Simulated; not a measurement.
# BPt: a trial structure relaxed

Aim: relax a trial structure of BPt and see where it ends.

Computed with an electronic-structure code (DFT PBE, scalar-relativistic, plane waves, PAW, unless a step's input says otherwise).

**1. The system as given**

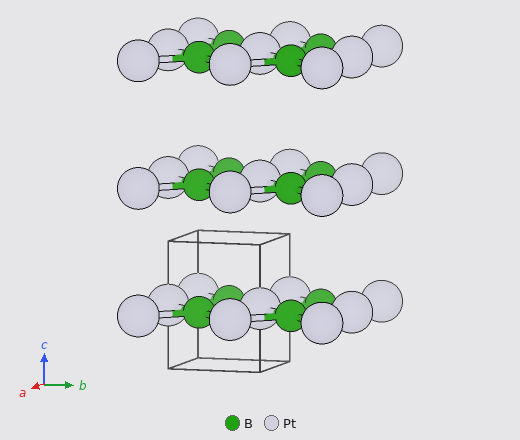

The starting structure, seen slightly off an axis (boron green, platinum light grey). 2×2×3 cells are drawn. Atoms on the faces are drawn again on the opposite ones.

Structure file:

```cif
data_structure
_symmetry_space_group_name_H-M 'P 1'
_symmetry_Int_Tables_number 1
_cell_length_a 2.5929
_cell_length_b 2.5929
_cell_length_c 3.4508
_cell_angle_alpha 90.000
_cell_angle_beta 90.000
_cell_angle_gamma 90.000
_cell_volume 23.20
loop_
_atom_site_label
_atom_site_type_symbol
_atom_site_fract_x
_atom_site_fract_y
_atom_site_fract_z
_atom_site_occupancy
B1 B 0.50000 0.50000 0.50000 1
Pt1 Pt 0.00000 0.00000 0.50000 1
```

The cell is invented: random cell by space group and Wyckoff sites (P4/mmm, No. 123). Lengths come from tabulated atomic sizes and are only a guess.

**2. A first look at the guess**

The input, input.yaml:

```yaml
crystal:
  lattice:
    - [2.5929394, 0.0, 0.0]
    - [0.0, 2.5929394, 0.0]
    - [0.0, 0.0, 3.45081052]
  atoms:
    - { symbol: B, position: [0.5, 0.5, 0.5] }
    - { symbol: Pt, position: [0.0, 0.0, 0.5] }
basis:
  ecutwfc: 420
kpoints:
  mp_grid: { grid: [6, 6, 6] }
hamiltonian:
  xc: pbe
scf:
  occupations: { method: gaussian, width: 0.1 }
  lower_state_search: "off"
output:
  forces: true
  stress: true
  eigenvalues: true
```

On the command line:

```bash
> dft run input.yaml --threads 1 --pin off --max-ram 2560MiB --backend cpu --events-out ev --progress --plain --runs-dir out
```

Output, cut to the lines that bear on the results:

```text
[...]
SCF converged after 6 iterations
Free energy (F): -12674.376255 eV
[...]
E sigma→0 (E₀):  -12674.372808 eV
Entropy (-TS):   -0.006894 eV (-3.447 meV/atom)
Fermi energy:    19.123322 eV
[...]
--- Forces (eV/Å), atoms counted from 1 ---
  atom   1  B      0.00000000     0.00000000     0.00000000
  atom   2  Pt    -0.00000000     0.00000000     0.00000000
[...]
--- Stress (GPa, compression-positive) ---
      209.992146       0.000000       0.000000
        0.000000     209.992146       0.000000
        0.000000       0.000000       5.320017
  P = ⅓ Tr σ = 141.7681 GPa (1417.681 kbar)
--- Band table (eV; the first three rows and the last of 40) ---
  k-point 0: bands = ["-81.5634", "-36.1114", "-36.1114", "-35.2616", "3.8606", "8.9592", "12.3767", "14.4973", "15.5620", "15.5620", "16.6442", "20.3608", "20.3608", "29.1923", "34.7850"]
[...]
```

Wall time 1 s (1 thread of Intel Xeon Platinum 8259CL at 2.50GHz (Skylake/Cascade Lake), shared host); peak memory 0.33 GiB.

The probe gives pressure 141.8 GPa, largest force 0.00 eV/Å, gap on this mesh none (metal). A cheap, loose relaxation comes first.

**3. A loose first relaxation**

Changes to input.yaml since step 2:

```diff
@@ -21 +21,6 @@
   eigenvalues: true
+relax:
+  adjacent_minimum: "off"
+  f_tol: 0.04
+  max_steps: 70
+  cell: { stress_tol: 0.4 }
```

On the command line:

```bash
> dft run input.yaml --threads 1 --pin off --max-ram 2560MiB --backend cpu --events-out ev --progress --plain --runs-dir out
```

Output:

```text
Warning: RAYON_NUM_THREADS=1 ignored (pool sized by the plan → 1); use --threads N
Engine: dft, x86_64-unknown-linux-gnu
Pseudopotentials: kind: paw
Pseudopotential: B, paw, valence charge 3, recommended cutoff 420 eV (normal), B.paw
Pseudopotential: Pt, paw, valence charge 18, recommended cutoff 420 eV (normal), Pt.paw
Functional definition: PBE
  parameter kappa = 0.804
  parameter beta = 0.06672455060314922
  exchange = pbe_x(kappa = kappa, mu = beta*pi^2/3)
  correlation = pbe_c(beta = beta)
Crystal: 2 atoms, lattice volume = 23.201 Å³
Basis set: ecut = 420 eV, 455 PW (Γ), exchange–correlation on 36×36×48 points (8 copies of the dense FFT grid, shifted against one another)
Bands: 15, of which v1, the nominal top of the filled ones, is band 11 counted from 1 (10 counted from 0)
Symmetry: 16 space group operations
Space group: P4/mmm (ITA 123), of the structure as read, at distance tolerance 2.9e-5 Å
k-points: 40 of 216
Non-local potential: B, projectors of the file, l = 0: 2, l = 1: 2, l = 2: 1
Non-local potential: Pt, projectors of the file, l = 0: 3, l = 1: 2, l = 2: 2, l = 3: 1
PAW form: soft (Blöchl's): semilocal exchange-correlation on the pseudo side does not see the compensation charge
PAW one-centre angular grid: B, 110 points (default); XC on 64 Gauss nodes
PAW one-centre angular grid: Pt, 590 points (default); XC on 64 Gauss nodes
Initial density: superposition of atomic densities (neutral atoms: chi_scale 0, normalization atom), corrected by the library's trained network
Initial wavefunctions: pseudopotential atomic-orbital guess
Functional: x = pbe(κ = 0.804, μ = 0.2195149727645171), c = pbe(β = 0.06672455060314922)
SCF iter   1: F=—  HF=-12674.382362 eV  |F-HF|=—  |Δ(HF+E_count)|=         —  Δρ=1.05e-2  dr2=2.80e-2  ethr=1.77e-3  ⟨swp⟩=5.2  Hψ=3190  notcnv=0
preconditioner: auto → none  [metal: Δε(μ)=0.038 eV  Ē_g=13.855 eV  σ=0.100 eV  W_gap=0.21  n_scr=6 (ndim 8)  ℏωp=27.8 eV  f_vac=0.000  D(μ)=1.51/eV (n_scr^D=18)  sad-step TF]
SCF iter   2: F=—  HF=-12674.379745 eV  |F-HF|=—  |Δ(HF+E_count)|=   2.62e-3  Δρ=7.07e-3  dr2=1.35e-2  ethr=1.33e-4  ⟨swp⟩=1.0  Hψ=920  notcnv=0
SCF iter   3: F=—  HF=-12674.376306 eV  |F-HF|=—  |Δ(HF+E_count)|=   3.44e-3  Δρ=7.71e-4  dr2=1.54e-4  ethr=6.43e-5  ⟨swp⟩=2.2  Hψ=769  notcnv=0
SCF iter   4: F=—  HF=-12674.376268 eV  |F-HF|=—  |Δ(HF+E_count)|=   3.80e-5  Δρ=2.15e-4  dr2=9.12e-6  ethr=7.34e-7  ⟨swp⟩=2.0  Hψ=848  notcnv=0
SCF iter   5: F=—  HF=-12674.376255 eV  |F-HF|=—  |Δ(HF+E_count)|=   1.37e-5  Δρ=3.04e-5  dr2=1.69e-7  ethr=4.34e-8  ⟨swp⟩=2.3  Hψ=877  notcnv=0
SCF iter   6: F=-12674.376255 eV  HF=-12674.376255 eV  |F-HF|=2.06e-8  |Δ(HF+E_count)|=   1.33e-8  Δρ=1.31e-5  dr2=3.11e-8  ethr=4.76e-10  ⟨swp⟩=6.9  Hψ=2727  notcnv=0
SCF 1 converged in 6 iterations: F = -12674.376255 eV  dr2 = 3.11e-8
relax step   1: F+E_penalty+E_count = -12674.37625469 eV  Δ(F+E_penalty+E_count) = +0.000e0 eV  max|allowed force component| = 1.085e-30 eV/Å  Δτ_max = 0.0000 Å  P = +141.768 GPa  Ω = 23.201 Å³  (6 SCF iters, dr2 threshold 1.00e-7 eV, accepted)
Crystal: 2 atoms, lattice volume = 25.577 Å³
Basis set: ecut = 420 eV, 535 PW (Γ), exchange–correlation on 36×36×48 points (8 copies of the dense FFT grid, shifted against one another)
Initial density: handed on by an earlier stage of this run
Initial wavefunctions: those handed on with the density
iter 1 solved again at ethr=8.22e-4 eV; its pass at ethr=3.10e-3 eV (dr2=1.73e-1 eV) is discarded
SCF iter   1: F=—  HF=-12676.686547 eV  |F-HF|=—  |Δ(HF+E_count)|=         —  Δρ=2.45e-2  dr2=1.74e-1  ethr=8.22e-4  ⟨swp⟩=1.0  Hψ=4179  notcnv=0
preconditioner: auto → none  [insulator: Δε(μ)=0.118 eV  Ē_g=12.685 eV  σ=0.100 eV  W_gap=0.59  n_scr=6 (ndim 8)  ℏωp=26.5 eV  f_vac=0.002  D(μ)=0.64/eV (n_scr^D=2)  ε∞_Penn≈5.4]
SCF iter   2: F=—  HF=-12676.637379 eV  |F-HF|=—  |Δ(HF+E_count)|=   4.92e-2  Δρ=1.00e-2  dr2=2.53e-2  ethr=8.22e-4  ⟨swp⟩=2.0  Hψ=914  notcnv=0
SCF iter   3: F=—  HF=-12676.629512 eV  |F-HF|=—  |Δ(HF+E_count)|=   7.87e-3  Δρ=9.48e-4  dr2=8.16e-5  ethr=1.20e-4  ⟨swp⟩=2.0  Hψ=987  notcnv=0
SCF iter   4: F=—  HF=-12676.629583 eV  |F-HF|=—  |Δ(HF+E_count)|=   7.06e-5  Δρ=1.76e-4  dr2=8.15e-6  ethr=3.88e-7  ⟨swp⟩=2.4  Hψ=1088  notcnv=0
SCF iter   5: F=—  HF=-12676.629582 eV  |F-HF|=—  |Δ(HF+E_count)|=   1.09e-6  Δρ=4.44e-5  dr2=3.34e-7  ethr=3.88e-8  ⟨swp⟩=2.0  Hψ=833  notcnv=0
SCF iter   6: F=-12676.629582 eV  HF=-12676.629582 eV  |F-HF|=5.43e-9  |Δ(HF+E_count)|=   2.17e-9  Δρ=8.57e-6  dr2=5.37e-9  ethr=9.52e-10  ⟨swp⟩=5.4  Hψ=2572  notcnv=0
SCF 2 converged in 6 iterations: F = -12676.629582 eV  dr2 = 5.37e-9
relax step   2: F+E_penalty+E_count = -12676.62958173 eV  Δ(F+E_penalty+E_count) = -2.253e0 eV  max|allowed force component| = 3.944e-31 eV/Å  Δτ_max = 0.0000 Å  P = +73.620 GPa  Ω = 25.577 Å³  energy of the carried Pulay correction = -2.870e-3 eV  (6 SCF iters, dr2 threshold 2.00e-7 eV, accepted)
Crystal: 2 atoms, lattice volume = 27.882 Å³
Basis set: ecut = 420 eV, 543 PW (Γ), exchange–correlation on 36×36×48 points (8 copies of the dense FFT grid, shifted against one another)
iter 1 solved again at ethr=6.97e-4 eV; its pass at ethr=3.10e-3 eV (dr2=1.46e-1 eV) is discarded
SCF iter   1: F=—  HF=-12677.809518 eV  |F-HF|=—  |Δ(HF+E_count)|=         —  Δρ=2.02e-2  dr2=1.48e-1  ethr=6.97e-4  ⟨swp⟩=1.0  Hψ=4131  notcnv=0
preconditioner: auto → none  [metal: Δε(μ)=0.023 eV  Ē_g=11.610 eV  σ=0.100 eV  W_gap=0.13  n_scr=6 (ndim 8)  ℏωp=25.4 eV  f_vac=0.000  D(μ)=0.56/eV (n_scr^D=2)]
SCF iter   2: F=—  HF=-12677.770611 eV  |F-HF|=—  |Δ(HF+E_count)|=   3.89e-2  Δρ=8.15e-3  dr2=1.99e-2  ethr=6.97e-4  ⟨swp⟩=2.0  Hψ=871  notcnv=0
SCF iter   3: F=—  HF=-12677.764648 eV  |F-HF|=—  |Δ(HF+E_count)|=   5.96e-3  Δρ=9.18e-4  dr2=1.00e-4  ethr=9.47e-5  ⟨swp⟩=1.8  Hψ=877  notcnv=0
SCF iter   4: F=—  HF=-12677.764754 eV  |F-HF|=—  |Δ(HF+E_count)|=   1.06e-4  Δρ=9.98e-5  dr2=1.65e-6  ethr=4.77e-7  ⟨swp⟩=2.3  Hψ=1037  notcnv=0
SCF iter   5: F=—  HF=-12677.764755 eV  |F-HF|=—  |Δ(HF+E_count)|=   9.34e-7  Δρ=3.30e-5  dr2=3.59e-7  ethr=7.84e-9  ⟨swp⟩=2.0  Hψ=945  notcnv=0
SCF iter   6: F=-12677.764755 eV  HF=-12677.764755 eV  |F-HF|=1.49e-9  |Δ(HF+E_count)|=   9.64e-8  Δρ=4.32e-6  dr2=1.75e-9  ethr=9.52e-10  ⟨swp⟩=5.5  Hψ=2545  notcnv=0
SCF 3 converged in 6 iterations: F = -12677.764755 eV  dr2 = 1.75e-9
relax step   3: F+E_penalty+E_count = -12677.76475505 eV  Δ(F+E_penalty+E_count) = -1.135e0 eV  max|allowed force component| = 1.972e-31 eV/Å  Δτ_max = 0.0000 Å  P = +29.758 GPa  Ω = 27.882 Å³  energy of the carried Pulay correction = -5.434e-3 eV  (6 SCF iters, dr2 threshold 2.00e-7 eV, accepted)
[... from here on, the SCF cycles and remarks between the steps are left out ...]
relax step   4: F+E_penalty+E_count = -12678.09306586 eV  Δ(F+E_penalty+E_count) = -3.283e-1 eV  max|allowed force component| = 1.874e-30 eV/Å  Δτ_max = 0.0000 Å  P = +8.602 GPa  Ω = 29.007 Å³  energy of the carried Pulay correction = -6.681e-3 eV  (6 SCF iters, dr2 threshold 2.00e-7 eV, accepted)
relax step   5: F+E_penalty+E_count = -12678.15793528 eV  Δ(F+E_penalty+E_count) = -6.487e-2 eV  max|allowed force component| = 7.889e-31 eV/Å  Δτ_max = 0.0000 Å  P = +1.871 GPa  Ω = 28.412 Å³  energy of the carried Pulay correction = -6.230e-3 eV  (6 SCF iters, dr2 threshold 2.00e-7 eV, accepted)
relax step   6: F+E_penalty+E_count = -12678.17972615 eV  Δ(F+E_penalty+E_count) = -2.179e-2 eV  max|allowed force component| = 3.944e-31 eV/Å  Δτ_max = 0.0000 Å  P = +0.356 GPa  Ω = 27.341 Å³  energy of the carried Pulay correction = -5.252e-3 eV  (6 SCF iters, dr2 threshold 2.00e-7 eV, accepted)
relax step   7: F+E_penalty+E_count = -12678.18966638 eV  Δ(F+E_penalty+E_count) = -9.940e-3 eV  max|allowed force component| = 2.186e-28 eV/Å  Δτ_max = 0.0000 Å  P = +0.132 GPa  Ω = 26.630 Å³  energy of the carried Pulay correction = -4.566e-3 eV  (6 SCF iters, dr2 threshold 2.00e-7 eV, accepted)
relax step   8: F+E_penalty+E_count = -12678.16827623 eV  Δ(F+E_penalty+E_count) = +2.139e-2 eV  max|allowed force component| = 1.085e-30 eV/Å  Δτ_max = 0.0000 Å  P = +1.300 GPa  Ω = 25.442 Å³  energy of the carried Pulay correction = -3.369e-3 eV  (6 SCF iters, dr2 threshold 2.00e-7 eV, rejected (line search))
relax step   9: F+E_penalty+E_count = -12678.19179467 eV  Δ(F+E_penalty+E_count) = -2.128e-3 eV  max|allowed force component| = 4.930e-31 eV/Å  Δτ_max = 0.0000 Å  P = -0.498 GPa  Ω = 26.479 Å³  energy of the carried Pulay correction = -4.424e-3 eV  (6 SCF iters, accepted)
relax step  10: F+E_penalty+E_count = -12678.19324060 eV  Δ(F+E_penalty+E_count) = -1.446e-3 eV  max|allowed force component| = 2.105e-28 eV/Å  Δτ_max = 0.0000 Å  P = -0.474 GPa  Ω = 26.117 Å³  energy of the carried Pulay correction = -4.064e-3 eV  (6 SCF iters, dr2 threshold 2.00e-7 eV, accepted)
relax step  11: F+E_penalty+E_count = -12678.19351060 eV  Δ(F+E_penalty+E_count) = -2.700e-4 eV  max|allowed force component| = 9.861e-32 eV/Å  Δτ_max = 0.0000 Å  P = -0.015 GPa  Ω = 26.201 Å³  energy of the carried Pulay correction = -4.141e-3 eV  (6 SCF iters, dr2 threshold 2.00e-7 eV, accepted)
relax step  12: F+E_penalty+E_count = -12678.24028006 eV  Δ(F+E_penalty+E_count) = -4.677e-2 eV  max|allowed force component| = 9.861e-32 eV/Å  Δτ_max = 0.0000 Å  P = +2.417 GPa  Ω = 26.201 Å³  stress off target by 3.76e0 GPa  SCF on the basis re-selected at this cell (its energy is not comparable with the rows above)  (6 SCF iters)
relax step  13: F+E_penalty+E_count = -12678.24307993 eV  Δ(F+E_penalty+E_count) = -2.800e-3 eV  max|allowed force component| = 9.861e-32 eV/Å  Δτ_max = 0.0000 Å  P = +1.044 GPa  Ω = 26.248 Å³  energy of the carried Pulay correction = -6.159e-5 eV  (6 SCF iters, dr2 threshold 2.00e-7 eV, accepted)
relax step  14: F+E_penalty+E_count = -12678.24339967 eV  Δ(F+E_penalty+E_count) = -3.197e-4 eV  max|allowed force component| = 9.861e-32 eV/Å  Δτ_max = 0.0000 Å  P = -0.060 GPa  Ω = 26.388 Å³  energy of the carried Pulay correction = -1.842e-4 eV  (6 SCF iters, dr2 threshold 2.00e-7 eV, accepted)
iter 1 solved again at ethr=3.34e-8 eV; its pass at ethr=3.10e-3 eV (dr2=7.02e-6 eV) is discarded
SCF iter   1: F=—  HF=-12678.243541 eV  |F-HF|=—  |Δ(HF+E_count)|=         —  Δρ=6.40e-5  dr2=4.93e-8  ethr=3.34e-8  ⟨swp⟩=3.0  Hψ=4449  notcnv=0
preconditioner: auto → none  [insulator: Δε(μ)=0.163 eV  Ē_g=10.808 eV  σ=0.100 eV  W_gap=0.54  n_scr=6 (ndim 8)  ℏωp=26.1 eV  f_vac=0.000  D(μ)=0.47/eV (n_scr^D=0)  ε∞_Penn≈6.8]
SCF iter   2: F=—  HF=-12678.243545 eV  |F-HF|=—  |Δ(HF+E_count)|=   3.41e-6  Δρ=3.16e-5  dr2=1.05e-8  ethr=2.35e-10  ⟨swp⟩=2.6  Hψ=1021  notcnv=0
iter 3 did not close the SCF: its close was put off for the readings that it lacked (scf_convergence_deferred on its scf_iter line)
SCF iter   3: F=-12678.243546 eV  HF=-12678.243546 eV  |F-HF|=4.51e-9  |Δ(HF+E_count)|=   9.67e-7  Δρ=2.18e-6  dr2=7.77e-11  ethr=5.00e-11  ⟨swp⟩=2.7  Hψ=985  notcnv=0
iter 4 did not close the SCF: its close was put off for the readings that it lacked (scf_convergence_deferred on its scf_iter line)
SCF iter   4: F=-12678.243546 eV  HF=-12678.243546 eV  |F-HF|=3.09e-11  |Δ(HF+E_count)|=   4.50e-9  Δρ=2.25e-7  dr2=3.74e-12  ethr=1.00e-12  ⟨swp⟩=2.0  Hψ=892  notcnv=0
iter 5 did not close the SCF: its close was put off for the readings that it lacked (scf_convergence_deferred on its scf_iter line)
SCF iter   5: F=-12678.243546 eV  HF=-12678.243546 eV  |F-HF|=1.82e-12  |Δ(HF+E_count)|=  2.73e-11  Δρ=2.89e-8  dr2=1.32e-13  ethr=1.00e-12  ⟨swp⟩=1.0  Hψ=600  notcnv=0
iter 6 did not close the SCF: its close was put off for the readings that it lacked (scf_convergence_deferred on its scf_iter line)
SCF iter   6: F=-12678.243546 eV  HF=-12678.243546 eV  |F-HF|=1.82e-12  |Δ(HF+E_count)|=    0.00e0  Δρ=4.73e-9  dr2=1.34e-15  ethr=1.00e-12  ⟨swp⟩=1.0  Hψ=600  notcnv=0
SCF iter   7: F=-12678.243546 eV  HF=-12678.243546 eV  |F-HF|=3.64e-12  |Δ(HF+E_count)|=  5.46e-12  Δρ=9.65e-10  dr2=1.68e-16  ethr=1.00e-12  ⟨swp⟩=1.0  Hψ=1360  notcnv=0
SCF 15 converged in 7 iterations: F = -12678.243546 eV  dr2 = 1.68e-16
relax step  15: F+E_penalty+E_count = -12678.24354553 eV  Δ(F+E_penalty+E_count) = -1.459e-4 eV  max|allowed force component| = 3.944e-31 eV/Å  Δτ_max = 0.0000 Å  P = -0.066 GPa  Ω = 26.388 Å³  stress off target by 1.21e-1 GPa  SCF on the basis re-selected at this cell (its energy is not comparable with the rows above)  (7 SCF iters)
basis re-selected at this cell: Δ(F+E_penalty+E_count) = -1.459e-4 eV, ΔP = -0.006 GPa vs the last step (what re-selecting the basis moved, of the pressure what is left beyond the Pulay correction that the steps carried, after the strain that the cell walked since its last selection, with what the two solves' SCF thresholds leave and, on support functions, any second-order correction that the steps lacked; it is no measure of the basis error at this ecutwfc). This SCF's stress stands 1.21e-1 GPa from its target on what of the cell is left free (relax.cell.stress_tol is 4.00e-1 GPa) and its largest allowed force component is 3.94e-31 eV/Å (relax.f_tol is 4.00e-2 eV/Å): within both
SCF converged after 7 iterations
Free energy (F): -12678.243546 eV
Harris-Foulkes:  -12678.243546 eV  (|F-HF|=3.64e-12)
Internal energy: -12678.241201 eV  (E = F + TS)
E sigma→0 (E₀):  -12678.242373 eV
Entropy (-TS):   -0.002344 eV (-1.172 meV/atom)
Fermi energy:    15.816579 eV
--- Per-component energies (eV) ---
  E_band       = -246.257978
  E_kinetic    = 680.655325
  E_local      = -2084.456573  (includes V_loc(G=0)·N_el)
  E_nonlocal   = 211.628275
  E_hartree    = 788.347120
  E_xc         = -292.696441
  E_vxc        = -339.374940  (∫ρ·V_xc dr)
  E_paw        = -9532.408982  (= ΣΔE_a)
  E_vpaw       = -291.404508  (= ΣTr[D̂ρ^β])
  E_aug_tail   = 0.000203  (compensation charges beyond the density's cutoff)
  E_ewald      = -2449.310127
  E_smearing   = -0.002344  (= −TS)
  E_closure    = -0.000000  (closes the sum)
  Σ components = -12678.243546   (vs F -12678.243546, Δ=0.00e0)
--- Forces (eV/Å), atoms counted from 1 ---
  atom   1  B     -0.00000000     0.00000000     0.00000000
  atom   2  Pt     0.00000000    -0.00000000     0.00000000
  max |Σ_I F_I| component: 3.94e-31 eV/Å
--- Stress (GPa, compression-positive) ---
       -0.039247       0.000000       0.000000
        0.000000      -0.039247       0.000000
        0.000000       0.000000      -0.120619
  P = ⅓ Tr σ = -0.0664 GPa (-0.664 kbar)
--- Band table (eV; the first three rows and the last of 40) ---
  k-point 0: bands = ["-83.2300", "-37.5254", "-37.5254", "-37.1652", "3.9757", "10.0512", "10.2172", "12.6198", "13.9608", "13.9608", "16.7687", "16.7687", "18.8055", "24.4087", "29.5237"]
  k-point 1: bands = ["-83.2282", "-37.5217", "-37.5217", "-37.2106", "4.3498", "10.1594", "10.7486", "12.6614", "13.4882", "13.4882", "17.0890", "17.0890", "17.4287", "24.6976", "30.4562"]
  k-point 2: bands = ["-83.2246", "-37.5143", "-37.5143", "-37.3005", "5.2404", "10.3861", "11.4495", "12.7324", "12.7324", "12.7460", "16.1469", "17.6049", "17.6049", "24.5254", "29.0534"]
  k-point 39: bands = ["-83.2172", "-37.5946", "-37.5946", "-37.3281", "7.2632", "10.7666", "10.7666", "14.2736", "14.2736", "14.4795", "14.8174", "14.9047", "21.2461", "21.7609", "22.5832"]
--- Relaxed structure (13 steps of the walk, 12 accepted, 2 SCFs on fresh bases) ---
  F+E_penalty+E_count = -12678.24354553 eV   max|allowed force component| = 3.944e-31 eV/Å   (the final SCF, on the basis selected at the relaxed cell)
  cell:  # Å, volume = 26.3884 Å³
    - [3.0443271282911133, -4.815007086758107e-34, 0.0]
    - [-4.815007086758107e-34, 3.0443271282911133, 0.0]
    - [0.0, 0.0, 2.847281780224474]
  atoms:
    - { symbol: B, position: [0.5, 0.5, 0.5] }
    - { symbol: Pt, position: [3.254332205904153e-35, -4.626945472802014e-36, 0.5] }
```

Run time: 16 s. Hardware: 1 thread of Intel Xeon Platinum 8259CL at 2.50GHz (Skylake/Cascade Lake), shared host; peak memory 0.33 GiB.

The steps of the relaxation:

| step | energy from step 1 (eV/cell) | largest force component (eV/Å) | pressure (GPa) | volume (Å³) |
| --- | --- | --- | --- | --- |
| 1 | 0.0000 | 0.0000 | 141.77 | 23.20 |
| 2 | -2.2533 | 0.0000 | 73.62 | 25.58 |
| 3 | -3.3885 | 0.0000 | 29.76 | 27.88 |
| 4 | -3.7168 | 0.0000 | 8.60 | 29.01 |
| 5 | -3.7817 | 0.0000 | 1.87 | 28.41 |
| 6 | -3.8035 | 0.0000 | 0.36 | 27.34 |
| 7 | -3.8134 | 0.0000 | 0.13 | 26.63 |
| 8 | -3.7920 | 0.0000 | 1.30 | 25.44 |
| 9 | -3.8155 | 0.0000 | -0.50 | 26.48 |
| 10 | -3.8170 | 0.0000 | -0.47 | 26.12 |
| 11 | -3.8173 | 0.0000 | -0.02 | 26.20 |
| 12 | -3.8640 | 0.0000 | 2.42 | 26.20 |
| 13 | -3.8668 | 0.0000 | 1.04 | 26.25 |
| 14 | -3.8671 | 0.0000 | -0.06 | 26.39 |
| 15 | -3.8673 | 0.0000 | -0.07 | 26.39 |

Step 1 is the start. Steps 12, 15 each repeat the geometry before them on a plane-wave basis chosen anew, so the energy can jump there without any move. Step 8 was tried and not accepted.

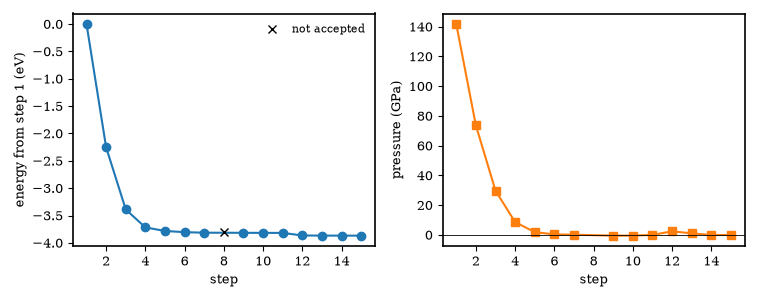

Energy and pressure along the relaxation.

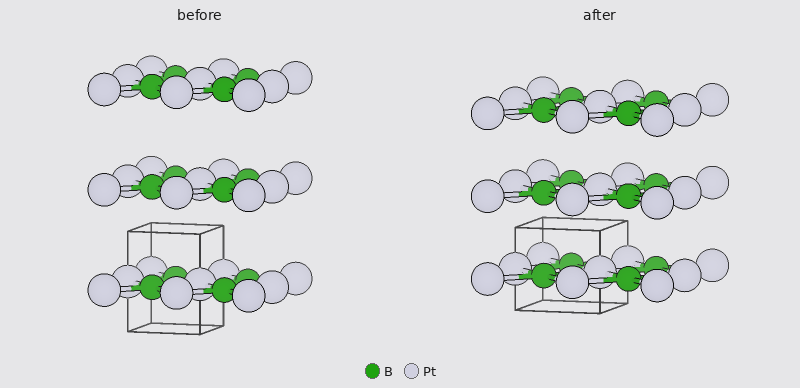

The structure before (left) and after (right) the relaxation, drawn at the same scale.

|  | before | after | change |
| --- | --- | --- | --- |
| a (Å) | 2.593 | 3.044 | +17.4 % |
| b (Å) | 2.593 | 3.044 | +17.4 % |
| c (Å) | 3.451 | 2.847 | -17.5 % |
| volume (Å³/atom) | 11.60 | 13.19 | +13.7 % |
| shortest distance (Å) | 1.833 | 2.153 | +17.4 % |
| space group (0.01 Å) | P4/mmm | P4/mmm | same |

Forces and stress were held to the start's 16 operations: a distortion of lower symmetry was not tested.

(Continued in part 2 of 2.)
